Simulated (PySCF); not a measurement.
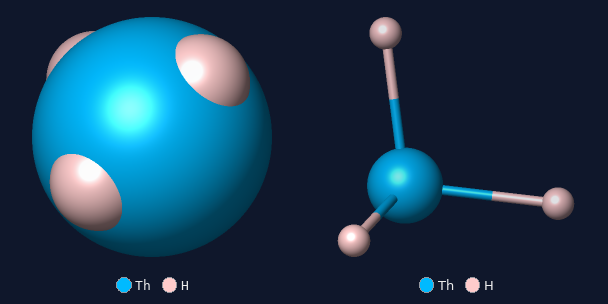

The same structure drawn twice, from different directions.

The species has charge +1 and is a spin singlet. Computed geometry: PBE0/RSC97/def2-TZVP with core potentials optimisation.

Describe the molecule.

Formula ThH3(+). The point group is C3v. Coordination: 1 Th trigonal pyramidal.

More results for the same structure follow; atom numbers are the same in all pictures, views and colours differ.

## Vibrations

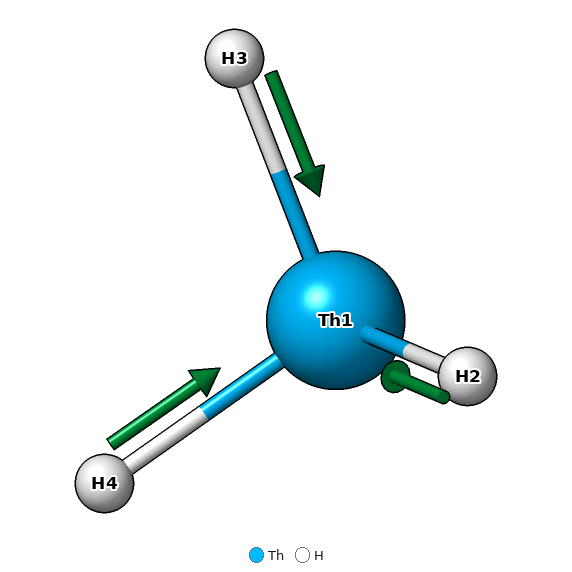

The arrows show one normal mode. Harmonic vibrations computed with RKS-based PBE0, Th Stuttgart RSC 1997 with ECP60, H def2-TZVP; scalar-relativistic core potentials; density fitting (PySCF 2.14.0) at a stationary point of the same level.

Describe the motion.

Mostly in-phase stretching of 3 Th–H bonds.

At what wavenumber does it lie?

1719 cm⁻¹, symmetry a1 in C3v, infrared intensity 95 km/mol; it is mode 6 of 6 counted from the lowest.

## Charges

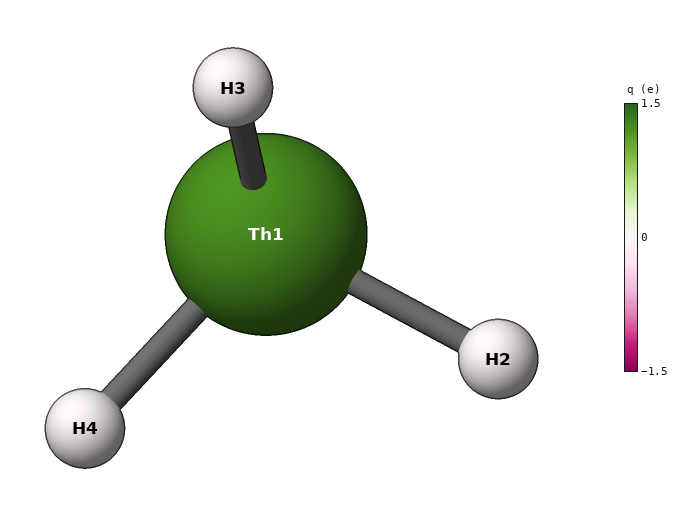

Atoms are coloured by their Mulliken charges. Level of theory: RKS-based PBE0, Th Stuttgart RSC 1997 with ECP60, H def2-TZVP; scalar-relativistic core potentials; density fitting (PySCF 2.14.0).

List the Mulliken charges.

| atom | value (e) |
| --- | --- |
| Th1 | 1.21 |
| H2 | −0.07 |
| H3 | −0.07 |
| H4 | −0.07 |

## Thermal motion

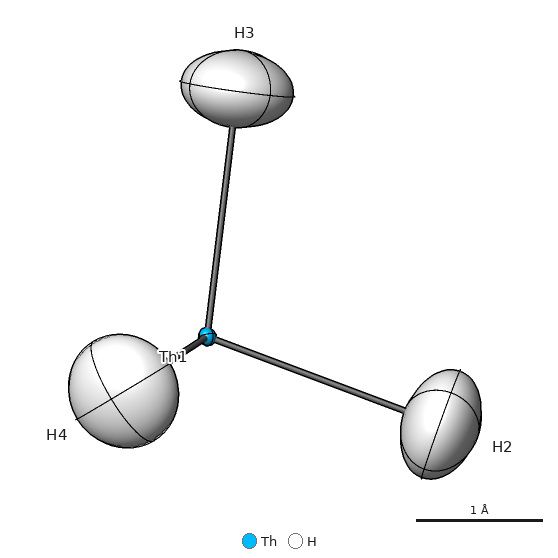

Displacement ellipsoids at the 50 % level, enlarged 2 times, from the internal vibrations of the free molecule (harmonic, no overall translation or rotation; no half-axis is drawn under 0.075 Å). Vibrations computed with RKS-based PBE0, Th Stuttgart RSC 1997 with ECP60, H def2-TZVP; scalar-relativistic core potentials; density fitting (PySCF 2.14.0). Temperature: 298 K.

Which atom has the largest mean-square displacement?

H2, H3, H4, with U_eq = 0.0179 Å².

Does H2 move more along its bond or across it?

Across it: the root-mean-square amplitude is 0.100 Å along the bond and up to 0.148 Å across, since bending and torsion are softer than stretching.

Give the displacement parameters, one line for each set of equivalent atoms.

| atom | U_eq (Å²) | rms amplitudes (Å) |
| --- | --- | --- |
| Th1 | < 0.00001 | 0.001, 0.001, 0.002 |
| H2, H3, H4 | 0.0179 | 0.100, 0.148, 0.148 |

Mulliken values depend strongly on the basis set and can even reverse the polarity of a bond. The search tried a few shapes and spins; others may lie lower.

Timing: of two timed runs behind this (inputs of 4 atoms), the shorter needed 18 s of wall time and the longer 61 s, on 2 to 4 threads of Arm Neoverse N1 (where recorded). Some hosts were shared with other jobs.
